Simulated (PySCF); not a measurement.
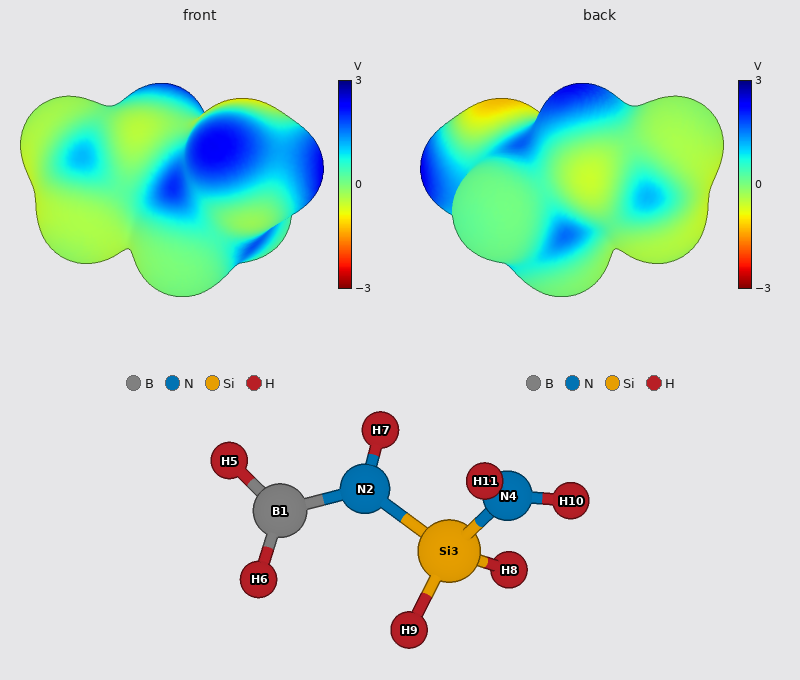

BH7N2Si (SMILES BN[SiH2]N). The electrostatic potential painted on the density surface at 0.004 e/bohr³, seen from the front and from behind; red is negative and blue positive. The bare structure is drawn below in the same view.

Geometry: PBE0-D3(BJ)/def2-SVP.

Computed with PBE0/pcSseg-1, SCF density, gas phase, non-relativistic (PySCF).

```xyz
11

B     2.0433    0.1412   -0.4860
N     0.8763    0.2348    0.2834
Si   -0.6479   -0.6072    0.0284
N    -1.9384    0.5332    0.0470
H     3.0207    0.7858   -0.1752
H     2.0570   -0.5828   -1.4566
H     0.8991    0.8662    1.0807
H    -0.9549   -1.5446    1.1504
H    -0.4423   -1.3716   -1.2362
H    -2.8241    0.2953    0.4761
H    -2.0523    1.2228   -0.6866
```

Question: Describe the electrostatic potential map.

Answer: The most negative region (about −1.2 V, or −28 kcal/mol for a unit charge) lies over N4, the most positive (about +2.3 V, or +53 kcal/mol for a unit charge) over H10 and H11. N4 is a likely acceptor of a hydrogen bond.

Time and hardware: the PBE0/pcSseg-1 NMR shielding run behind this (11 atoms in its input) needed 9.9 s (wall time) on one thread of Arm Neoverse V1, with a peak memory of 0.51 GiB. The host was shared with other jobs, which can slow a run.
